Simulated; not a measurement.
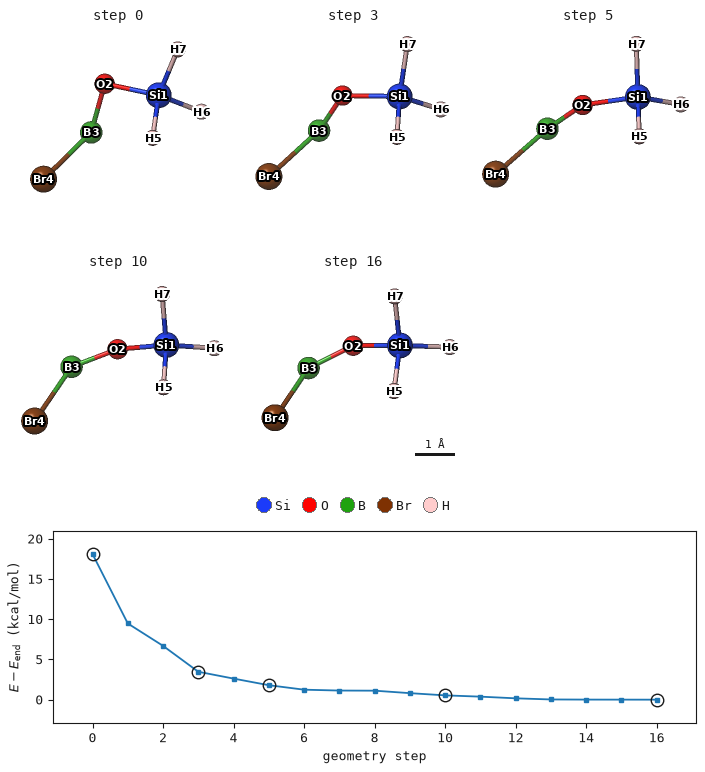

Frames of a relaxation of BSiH$_{3}$OBr (multiplicity 2) (coarse preliminary run), marked on the history of the run. The picture is a ball-and-stick view, seen from a free direction.

The start comes from a force field.

Theory: UKS PBE-D4/def2-SVP. Settings: force threshold 0.03 eV/Å; at most 200 steps.

**Describe the path.**

The atom that moves furthest after the best rigid fit is O2 (0.67 Å). By element the largest moves are O 0.67 Å, B 0.54 Å, H 0.49 Å, Br 0.33 Å, Si 0.20 Å. Among the contacts that change: Si1–B3 2.529 → 2.857 Å, O2–B3 1.487 → 1.328 Å, Si1–O2 1.673 → 1.717 Å, B3–Br4 1.983 → 1.943 Å. Among the angles between lasting bonds that change: Si1–O2–B3 106.2° → 139.2°, O2–B3–Br4 117.4° → 125.6°, O2–Si1–H7 112.3° → 107.1°. Among other motions, groups turn about O2–B3 by about 95°, Si1–O2 by about 75°. The energy falls by 18.1 kcal/mol in 16 geometry steps. Largest force component: 3.4 eV/Å at the start, 0.018 eV/Å at the end. Cost: 14 s on 4 threads of Intel Xeon 6975P-C, with other jobs on the host. From step 0 to 3: O and Br atoms move most (0.33 Å), energy −14.6 kcal/mol. From step 3 to 5: O2 moves most (0.29 Å), energy −1.67 kcal/mol. From step 5 to 10: O2 moves most (0.38 Å), energy −1.26 kcal/mol. From step 10 to 16: Br4 moves most (0.26 Å), energy −0.54 kcal/mol.
